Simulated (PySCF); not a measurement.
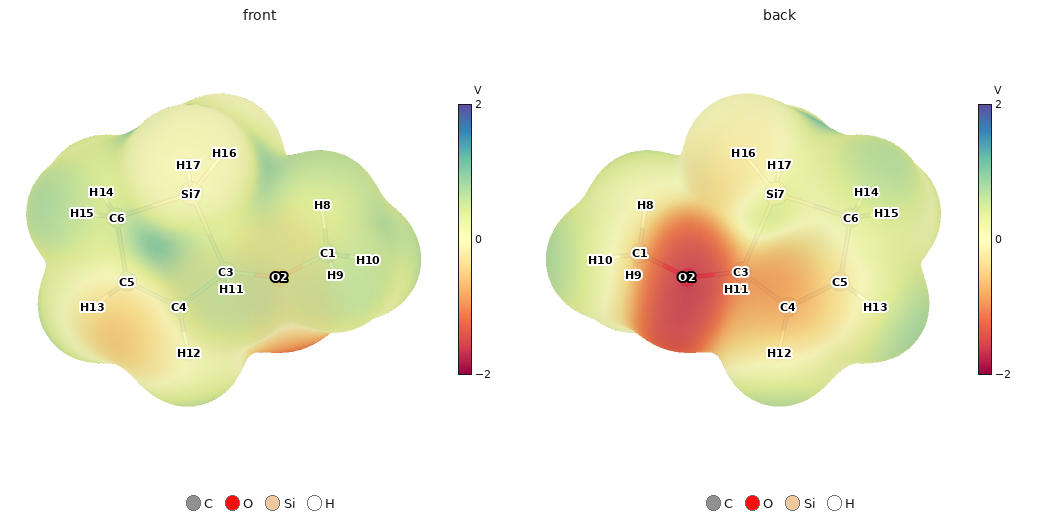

C$_{5}$H$_{10}$OSi. The electrostatic potential painted on the density surface at 0.002 e/bohr³, seen from the front and from behind; red is negative and blue positive.

Geometry: PBE0-D3(BJ)/def2-SVP.

These are results of PBE0/pcSseg-1, SCF density, gas phase, non-relativistic (PySCF 2.14.0), not measurements.

Input file:

```
{"job": {"kind": "nmr", "xc": "PBE0", "basis": "pcSseg-1"}, "charge": 0, "multiplicity": 1}
C      2.519331    -0.043758    -0.864243
O      1.526490    -0.810708    -0.264927
C      0.566238    -0.038499     0.418623
C     -0.334990    -0.945487     1.208676
C     -1.664766    -0.830197     1.092304
C     -2.247355     0.198461     0.159838
Si    -0.702923     0.896177    -0.698901
H      2.107437     0.659279    -1.618331
H      3.085913     0.556707    -0.123425
H      3.216345    -0.724873    -1.372236
H      1.083492     0.662485     1.112145
H      0.129490    -1.687905     1.866411
H     -2.334482    -1.474973     1.673038
H     -2.981141    -0.248916    -0.531275
H     -2.790368     0.983321     0.715052
H     -0.583779     0.470772    -2.126654
H     -0.613167     2.387934    -0.628885
```

Launched as:

```sh
OMP_NUM_THREADS=1 python probes_run.py task.json out
```

> Describe the electrostatic potential map.

The most negative region (about −1.6 V, or −37 kcal/mol for a unit charge) lies over O2, the most positive (about +1.0 V, or +23 kcal/mol for a unit charge) over Si7. O2 is a likely acceptor of a hydrogen bond.

> What dipole moment does the calculation give?

Its dipole moment is 1.08 D.

Timing: the PBE0/pcSseg-1 NMR shielding run behind this (17 atoms in its input) took 27 s on one thread of Arm Neoverse V2, with a peak memory of 0.99 GiB. The host was shared with other jobs.
